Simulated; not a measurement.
Run report: Mg, single-point calculation

Mg (2 atoms in the cell), computed with DFT, PBEsol, PAW with the program's default frozen-core files, scalar-relativistic, no spin polarisation.

The structure was built on a prototype by a generator; it need not be a known phase. It belongs to a series of runs on one base structure; here: further holes in Mg by PAW files. Figures and captions count atoms from 1; the log counts them from 0 in places.

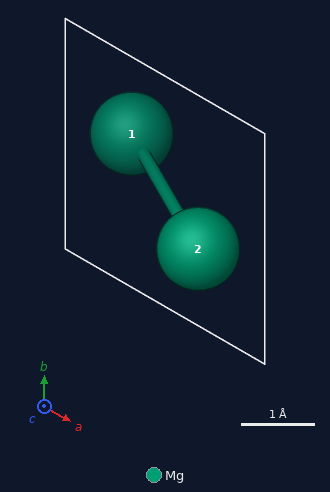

The input geometry (ball-and-stick view of the cell of the calculation, along the c axis; atoms are numbered from 1 in the order of the input). An atom can appear more than once, as a periodic image.

## Input
```yaml
crystal:
  lattice:
    - [3.1976727045, 0.0, 0.0]
    - [-1.5988363523, 2.7692657951, 0.0]
    - [0.0, 0.0, 5.1802297813]
  atoms:
    - { symbol: Mg, position: [0.333333333, 0.666666667, 0.25] }
    - { symbol: Mg, position: [0.666666667, 0.333333333, 0.75] }
kpoints:
  mp_grid: { grid: [9, 9, 5] }
scf:
  occupations: { method: fermi_dirac, width: 0.0816 }
hamiltonian:
  xc: pbesol
  pseudopotentials: { kind: paw }
output:
  forces: true
  stress: true
  eigenvalues: true
  core_levels:
    shells: { Mg: ["2p", "2s"] }
    counted_from: fermi_level
    add_spin: false
```

Run on 1 thread of Arm Neoverse V1, 24 GiB of memory available, shared host.

Launched with:
```bash
dft run input.yaml --threads 1 --pin off --max-ram 2560MiB --backend cpu --events-out ev --progress --plain --runs-dir out
```

## The program's output
```
Engine: dft, aarch64-unknown-linux-gnu
Pseudopotentials: kind: paw
Pseudopotential: Mg, paw, valence charge 10, recommended cutoff 420 eV (normal), Mg.paw
Functional definition: PBEsol
  exchange = pbesol_x
  correlation = pbesol_c
Crystal: 2 atoms, lattice volume = 45.872 Å³
Basis set: ecut = 420 eV, 917 PW (Γ), exchange–correlation on 48×48×72 points (8 copies of the dense FFT grid, shifted against one another)
Bands: 14, of which v1, the nominal top of the filled ones, is band 10 counted from 1 (9 counted from 0)
Symmetry: 24 space group operations
Space group: P63/mmc (ITA 194), of the structure as read, at distance tolerance 3.6e-5 Å
k-points: 36 of 405
Non-local potential: Mg, projectors of the file, l = 0: 3, l = 1: 2, l = 2: 1
PAW form: soft (Blöchl's): semilocal exchange-correlation on the pseudo side does not see the compensation charge
PAW frozen core: Mg, regenerated for the run's functional, and the local potential with it (the file was generated under x = pbe(κ = 0.804, μ = 0.2195149727645171), c = pbe(β = 0.06672455060314922))
PAW one-centre angular grid: Mg, 110 points (default); XC on 64 Gauss nodes
Initial density: superposition of atomic densities (neutral atoms: chi_scale 0, normalization atom), corrected by the library's trained network
Initial wavefunctions: pseudopotential atomic-orbital guess
Functional: x = pbesol(κ = 0.804, μ = 0.12345679012345678), c = pbesol(β = 0.046)
SCF iter   1: F=—  HF=-3824.104754 eV  |F-HF|=—  |Δ(HF+E_count)|=         —  Δρ=1.97e-3  dr2=9.15e-4  ethr=1.77e-3  ⟨swp⟩=5.1  Hψ=2571  notcnv=0
preconditioner: auto → none  [metal: Δε(μ)=0.119 eV  Ē_g=6.919 eV  σ=0.082 eV  W_gap=0.33  n_scr=8 (ndim 8)  ℏωp=11.0 eV  f_vac=0.000  D(μ)=0.86/eV (n_scr^D=2)  sad-step TF]
SCF iter   2: F=—  HF=-3824.103490 eV  |F-HF|=—  |Δ(HF+E_count)|=   1.26e-3  Δρ=9.15e-4  dr2=2.65e-4  ethr=4.58e-6  ⟨swp⟩=2.8  Hψ=1171  notcnv=0
SCF iter   3: F=—  HF=-3824.103392 eV  |F-HF|=—  |Δ(HF+E_count)|=   9.81e-5  Δρ=1.48e-4  dr2=9.34e-6  ethr=1.32e-6  ⟨swp⟩=2.0  Hψ=836  notcnv=0
SCF iter   4: F=—  HF=-3824.103395 eV  |F-HF|=—  |Δ(HF+E_count)|=   3.04e-6  Δρ=5.29e-5  dr2=5.64e-7  ethr=4.67e-8  ⟨swp⟩=2.0  Hψ=839  notcnv=0
iter 5 did not close the SCF: its close was put off for the readings that it lacked (scf_convergence_deferred on its scf_iter line)
SCF iter   5: F=-3824.103394 eV  HF=-3824.103394 eV  |F-HF|=5.60e-8  |Δ(HF+E_count)|=   5.75e-7  Δρ=1.35e-5  dr2=3.81e-8  ethr=2.82e-9  ⟨swp⟩=2.0  Hψ=826  notcnv=0
SCF iter   6: F=-3824.103394 eV  HF=-3824.103394 eV  |F-HF|=6.37e-12  |Δ(HF+E_count)|=   3.73e-8  Δρ=2.17e-7  dr2=1.52e-11  ethr=1.90e-10  ⟨swp⟩=2.4  Hψ=1581  notcnv=0
SCF 1 converged in 6 iterations: F = -3824.103394 eV  dr2 = 1.52e-11
  greatest PAW one-centre occupation: 1.000 electrons in one spin orbital (limit 2), on the Mg atom at site 1 (counted from 0), in its partial waves of l = 0
```

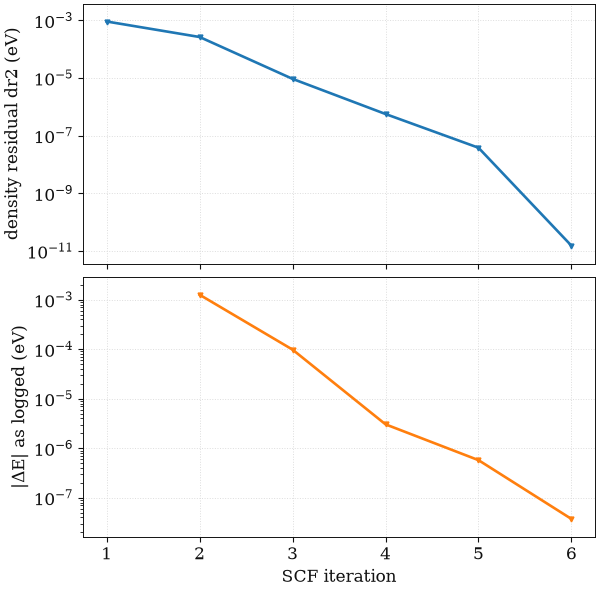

Convergence of the self-consistent field: density residual dr2 and size of the energy change against the SCF iteration. The residual falls at every step.

```
── core hole 1/2: 2p of Mg 0 ──
── 2p of Mg 0: 49.726 eV over the cell without the hole, in 7 iterations ──
── core hole 2/2: 2s of Mg 0 ──
── 2s of Mg 0: 82.463 eV over the cell without the hole, in 7 iterations ──
SCF converged after 6 iterations
Free energy (F): -3824.103394 eV
Harris-Foulkes:  -3824.103394 eV  (|F-HF|=6.37e-12)
Internal energy: -3824.084427 eV  (E = F + TS)
E sigma→0 (E₀):  -3824.093910 eV
Entropy (-TS):   -0.018967 eV (-9.484 meV/atom)
Fermi energy:    5.562758 eV
--- Per-component energies (eV) ---
  E_band       = -712.337393
  E_kinetic    = 149.711610
  E_local      = -3240.161760  (includes V_loc(G=0)·N_el)
  E_nonlocal   = 192.717287
  E_hartree    = 1156.081968
  E_xc         = -56.202289
  E_vxc        = -72.862836  (∫ρ·V_xc dr)
  E_paw        = -562.612539  (= ΣΔE_a)
  E_vpaw       = -53.905793  (= ΣTr[D̂ρ^β])
  E_aug_tail   = -0.000006  (compensation charges beyond the density's cutoff)
  E_ewald      = -1463.736422
  E_core_change = 0.117725  (= ΣΔE_core)
  E_smearing   = -0.018967  (= −TS)
  E_closure    = -0.000000  (closes the sum)
  Σ components = -3824.103394   (vs F -3824.103394, Δ=0.00e0)
--- Forces (eV/Å), atoms counted from 1 ---
  atom   1  Mg     0.00000000     0.00000000     0.00000000
  atom   2  Mg    -0.00000000     0.00000000    -0.00000000
  max |Σ_I F_I| component: 1.39e-17 eV/Å
--- Stress (GPa, compression-positive) ---
       -0.728465       0.000000      -0.000000
        0.000000      -0.728465       0.000000
       -0.000000       0.000000      -0.516180
  P = ⅓ Tr σ = -0.6577 GPa (-6.577 kbar)
--- Band table (eV; the first three rows and the last of 36) ---
  k-point 0: bands = ["-70.0373", "-70.0343", "-36.9960", "-36.9666", "-36.9666", "-36.9627", "-36.9616", "-36.9616", "-1.3189", "3.9435", "4.3937", "16.5313", "16.5313", "16.6382"]
  k-point 1: bands = ["-70.0370", "-70.0346", "-36.9929", "-36.9661", "-36.9661", "-36.9659", "-36.9620", "-36.9620", "-1.0935", "2.2164", "6.5094", "15.4635", "16.7075", "16.7075"]
  k-point 2: bands = ["-70.0363", "-70.0353", "-36.9846", "-36.9743", "-36.9649", "-36.9649", "-36.9633", "-36.9633", "-0.4209", "0.6882", "9.2016", "12.2334", "17.1525", "17.1525"]
  k-point 35: bands = ["-70.0337", "-70.0337", "-36.9879", "-36.9879", "-36.9824", "-36.9794", "-36.9692", "-36.9692", "5.6760", "5.6760", "5.8136", "6.8517", "7.3898", "7.3898"]
--- Core levels from the Fermi level (as output.core_levels.counted_from types it; a hole's nearest image at 3.2 Å) ---
  the holes have no spin, as output.core_levels.add_spin types it
  atom         alike  shell      binding/eV   shift/eV difference/eV images/eV   SCF
  Mg 0             2     2p          49.726     +0.000        49.726         –     7
  Mg 0             2     2s          82.463     +0.000        82.463         –     7
  the dataset of Mg with a 2p hole: scattering error 0.005 eV (0.000 eV in the local channel); free atom: scalar-relativistic, large and small components
  the two lines of Mg's 2p: 2p1/2 +0.179 eV and 2p3/2 -0.090 eV off its levels, 1 : 2 in strength
  the dataset of Mg with a 2s hole: scattering error 0.005 eV (0.000 eV in the local channel); free atom: scalar-relativistic, large and small components
```

## Key numbers

| quantity | value |
| --- | --- |
| outcome | converged |
| space group (tolerance 0.01 Å) | P6₃/mmc (194) |
| electrons treated | 20 |
| free energy | −3824.1034 eV |
| Fermi energy | 5.563 eV |
| pressure | −0.66 GPa |
| largest force (length of the vector) | under 0.001 eV/Å |
| wall time | 7.1 s |
| peak memory | 0.31 GiB |
